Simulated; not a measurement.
# Bands of Ga₂Se₂ bilayer along high-symmetry lines

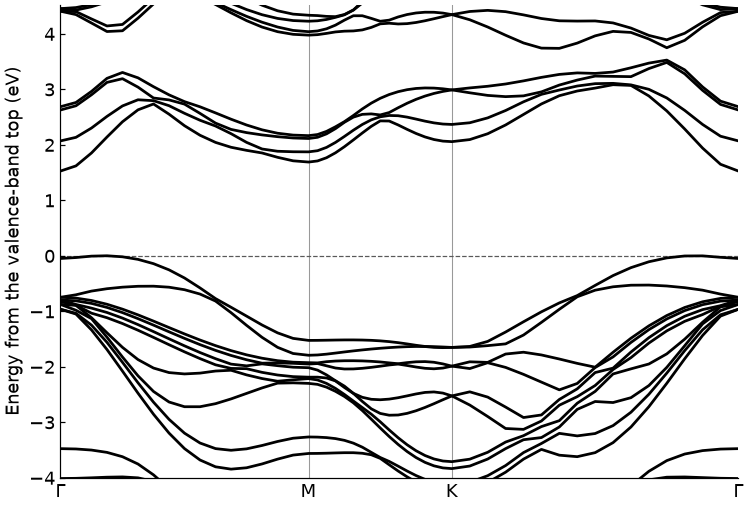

Ga₂Se₂ bilayer; a = 3.771 Å in the plane. These bands were taken from a PBE calculation by the program (a plane-wave cutoff of 420 eV and 12 × 12 × 1 k-points). Zero is the top of the valence band.

On the lines shown, the highest filled state is between Γ and M (about 19 % of the way from Γ), the lowest empty one at Γ. The gap between them is 1.53 eV and indirect; the smallest vertical gap is 1.58 eV, at Γ. Another maximum, between Γ and K (about 12 % of the way from Γ), lies only 2 meV lower. PBE as a rule gives too small a gap, so the measured one is probably larger. The run leaves out spin–orbit coupling, which splits some of these bands by up to a few tenths of an eV.

| point | highest filled (eV) | lowest empty (eV) | difference (eV) |
| --- | --- | --- | --- |
| Γ | −0.05 | 1.53 | 1.58 |
| M | −1.53 | 1.69 | 3.21 |
| K | −1.65 | 2.06 | 3.71 |

Cost of the run (SCF, bands and DOS, PBE-D3(BJ), GaSe, 8 atoms, k-mesh 12×12×1, cutoff 420 eV): 44 s of wall time on 4 threads of Arm Neoverse V1, shared host.
